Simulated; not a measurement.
# Electrostatic potential of four layers of 1T-PtSSe

Four layers of 1T-PtSSe between vacuum on both sides (PBE-D3(BJ), 18 × 18 k-points in the plane). The curve is the electrostatic potential energy of an electron, averaged over planes parallel to the surface; zero is the Fermi level.

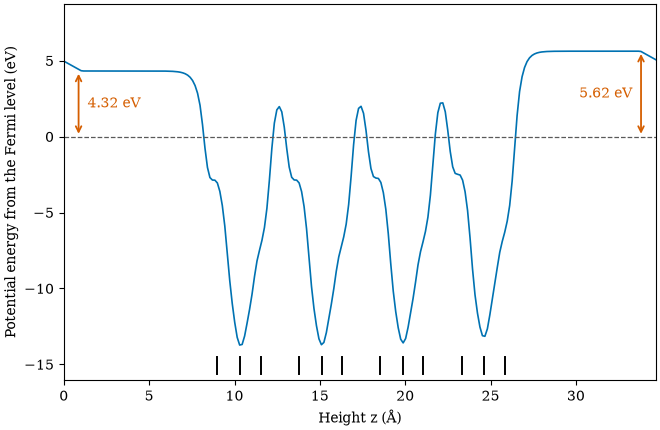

Away from the layers the potential is flat, and its height above the Fermi level is the work function: 5.62 eV on the upper face and 4.32 eV on the lower one. The difference of 1.30 eV is the step that the slab's dipole makes between its two sides. The kink at the cell's edge is the counter-step of the dipole correction. The ticks at the foot mark the 12 atomic layers, 16.8 Å from the first to the last. Near the atoms the curve depends on how their cores are smoothed; only its flat parts count here. The sheet is a model: the run doesn't tell whether it can be made.

Values given without a source come from calculations.

Run time: 51 s on 4 threads of Intel Xeon Platinum 8559C (Emerald Rapids), shared host (SCF, bands and DOS, PBE-D3(BJ), PtSeS, 12 atoms, k-mesh 18×18×1, cutoff 420 eV).
